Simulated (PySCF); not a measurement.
C5H5NO2Si (SMILES c1cnc2c(c1)O[SiH2]O2)

```json
{"atom": "C", "x (Å)": "-2.1271", "y (Å)": "0.3249", "z (Å)": "0.0228"}
{"atom": "C", "x (Å)": "-1.9254", "y (Å)": "-0.9799", "z (Å)": "-0.3763"}
{"atom": "N", "x (Å)": "-0.7220", "y (Å)": "-1.5415", "z (Å)": "-0.5077"}
{"atom": "C", "x (Å)": "0.3031", "y (Å)": "-0.7802", "z (Å)": "-0.2335"}
{"atom": "C", "x (Å)": "0.2107", "y (Å)": "0.5611", "z (Å)": "0.1808"}
{"atom": "C", "x (Å)": "-1.0278", "y (Å)": "1.1363", "z (Å)": "0.3154"}
{"atom": "O", "x (Å)": "1.4244", "y (Å)": "1.1270", "z (Å)": "0.4012"}
{"atom": "Si", "x (Å)": "2.6170", "y (Å)": "0.0132", "z (Å)": "0.0967"}
{"atom": "O", "x (Å)": "1.5775", "y (Å)": "-1.2085", "z (Å)": "-0.3207"}
{"atom": "H", "x (Å)": "-3.1266", "y (Å)": "0.7195", "z (Å)": "0.1113"}
{"atom": "H", "x (Å)": "-2.7541", "y (Å)": "-1.6330", "z (Å)": "-0.6085"}
{"atom": "H", "x (Å)": "-1.1411", "y (Å)": "2.1619", "z (Å)": "0.6304"}
{"atom": "H", "x (Å)": "3.3862", "y (Å)": "0.4220", "z (Å)": "-1.0633"}
{"atom": "H", "x (Å)": "3.3045", "y (Å)": "-0.3233", "z (Å)": "1.3292"}
```

Geometry: GFN2-xTB.

All numbers below come from PySCF, PBE0/pcSseg-1, SCF density, gas phase, non-relativistic.

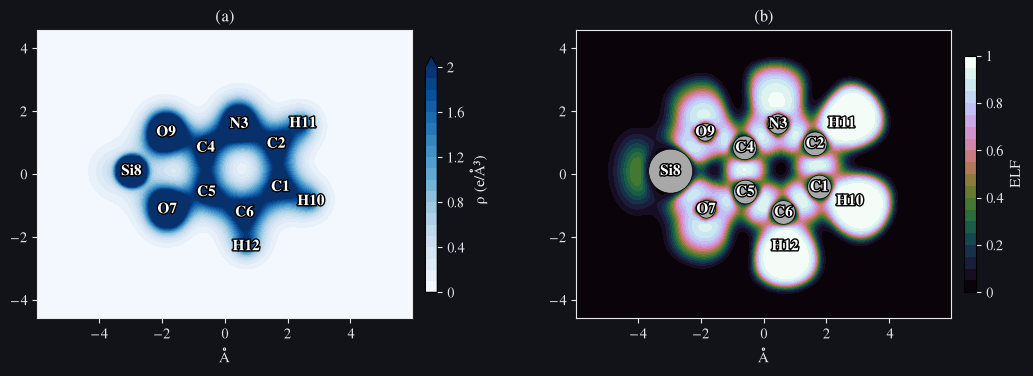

Figure 1. (a) electron density; (b) electron localisation function on the plane of atoms C4, C5 and O7. Grey discs cover the atomic cores in the ELF map.

What does the map show?

Atoms in the plane: C, N, O, Si and H.
C–N (1.31 Å): ρ at the midpoint is about 2.6 e/Å³; the ELF peaks at about 0.90 between the atoms; localised, covalent bonding.
C–O (1.35 Å): ρ is about 2.4 e/Å³ halfway, with its minimum of 2 e/Å³ about 0.5 Å from C; the ELF peaks at about 0.90 between the atoms; a shared but strongly polarised pair.
C–C (1.37 Å): the density is about 2.1 e/Å³ at the midpoint; the ELF peaks at about 0.95 between the atoms; a covalent bond.
Si–O (1.66 Å): ρ at the midpoint is about 1.1 e/Å³; the ELF peaks at about 0.90 between the atoms: a polar covalent bond.
C–H (1.08 Å): the density is about 2 e/Å³ at the midpoint; the ELF climbs to about 1 towards the hydrogen, as it does in any bond to H: a covalent bond by its length.
The ELF also peaks beside O7, O9 and N3, away from the bonds: lone-pair regions.

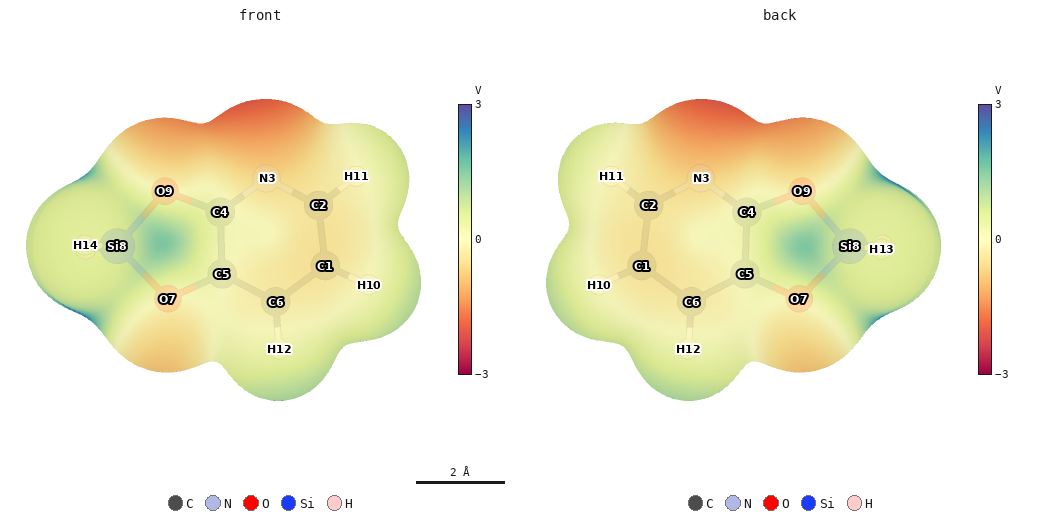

Figure 2. The molecular electrostatic potential painted on the density surface at 0.002 e/bohr³, seen from the front and from behind; the colour scale runs from red (negative) to blue (positive).

Which sites attract a positive test charge, and which a negative one?

A positive charge is drawn to the negative regions and a negative charge to the positive ones. The most negative region (about −2.0 V) lies over N3, the most positive (about +2.5 V) over Si8. N3 is a likely acceptor of a hydrogen bond.

How polar is the molecule by this calculation?

Its dipole moment is 2.47 D.

Timing: the PBE0/pcSseg-1 NMR shielding run behind this (14 atoms in its input) took 23 s (wall time) on one thread of Intel Xeon 6975P-C, with a peak memory of 0.82 GiB. The host was shared with other jobs, which can slow a run.
